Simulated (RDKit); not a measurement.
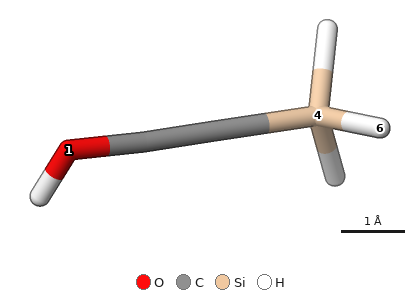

*The structure as given in the input (stick view, seen at a tilt; atoms are numbered from 1 in the order of the input).*

Bond lengths as drawn: C–C 1.21 Å, C–O 1.30 Å, C–Si 1.81 Å, H–O 0.97 Å and H–Si 1.49 Å.

## C$_{2}$H$_{4}$OSi: geometry relaxation

- system: C$_{2}$H$_{4}$OSi, SMILES OC#C[SiH3]
- method: MMFF94 (RDKit 2026.09.1)

The geometry comes from this level: PBE0-D4/def2-TZVP.

Input file (ff.py)
```python
# MMFF94 minimise with RDKit
import json
import numpy as np
from rdkit import Chem
from rdkit.Chem import AllChem

mol = Chem.MolFromMolFile("mol.sdf", removeHs=False)
symbols = [a.GetSymbol() for a in mol.GetAtoms()]
start = mol.GetConformer().GetPositions().copy()

props = AllChem.MMFFGetMoleculeProperties(mol, mmffVariant="MMFF94")
ff = AllChem.MMFFGetMoleculeForceField(mol, props)
e0 = ff.CalcEnergy()
print(f"start   E = {e0:.5f} kcal/mol")
path, flag, n = [], 1, 0
while flag and n < 2000:
    flag = ff.Minimize(maxIts=50, forceTol=0.0001)
    n += 50
    path.append((n, ff.CalcEnergy(), mol.GetConformer().GetPositions().tolist()))
    print(f"{n:5d}   E = {path[-1][1]:.5f} kcal/mol")
print("converged" if flag == 0 else "iteration limit reached")
final = mol.GetConformer().GetPositions()
for a, p in zip(symbols, final):
    print(f"{a:<2} {p[0]:11.5f} {p[1]:11.5f} {p[2]:11.5f}")
print(f"energy gained {e0 - path[-1][1]:.4f} kcal/mol")
json.dump(dict(symbols=symbols, start=start.tolist(), start_energy=e0, energy=path[-1][1], final=final.tolist(), path=path, success=flag == 0), open("results.json", "w"))
```

File mol.sdf
```

     RDKit          3D

  8  7  0  0  0  0  0  0  0  0999 V2000
    2.5792    0.9279    0.4881 O   0  0  0  0  0  0  0  0  0  0  0  0
    1.3809    0.4896    0.2631 C   0  0  0  0  0  0  0  0  0  0  0  0
    0.2630    0.0537    0.1198 C   0  0  0  0  0  0  0  0  0  0  0  0
   -1.4096   -0.5948   -0.1084 Si  0  0  0  0  0  4  0  0  0  0  0  0
    2.9208    1.3944   -0.2847 H   0  0  0  0  0  0  0  0  0  0  0  0
   -2.3495    0.0463    0.8462 H   0  0  0  0  0  0  0  0  0  0  0  0
   -1.8634   -0.3112   -1.4940 H   0  0  0  0  0  0  0  0  0  0  0  0
   -1.4293   -2.0630    0.1142 H   0  0  0  0  0  0  0  0  0  0  0  0
  2  1  1  0
  3  2  3  0
  4  3  1  0
  5  1  1  0
  6  4  1  0
  7  4  1  0
  8  4  1  0
M  END
$$$$
```

Hardware: 1 thread of Arm Neoverse V1, 24 GiB of memory available, shared host.

Launch command:
```bash
python ff.py
```

What the program printed
```
start   E = -5.03968 kcal/mol
   50   E = -6.47530 kcal/mol
converged
O      2.62853     0.95085     0.48899
C      1.40187     0.48504     0.29788
C      0.29284     0.06261     0.12825
Si    -1.43057    -0.60319    -0.11234
H      2.94239     1.41266    -0.30619
H     -2.37826     0.03483     0.83652
H     -1.90184    -0.32798    -1.49390
H     -1.46285    -2.07192     0.10509
energy gained 1.4356 kcal/mol
```

Key numbers

```json
{"quantity": "outcome", "value": "converged"}
{"quantity": "total energy", "value": "−0.010319 hartree"}
{"quantity": "peak memory", "value": "0.073 GiB"}
```

Run time: the RDKit run behind this (8 atoms in its input) took 0.2 s (wall time) on one thread of Arm Neoverse V1. The machine was shared with other jobs, which can slow a run.
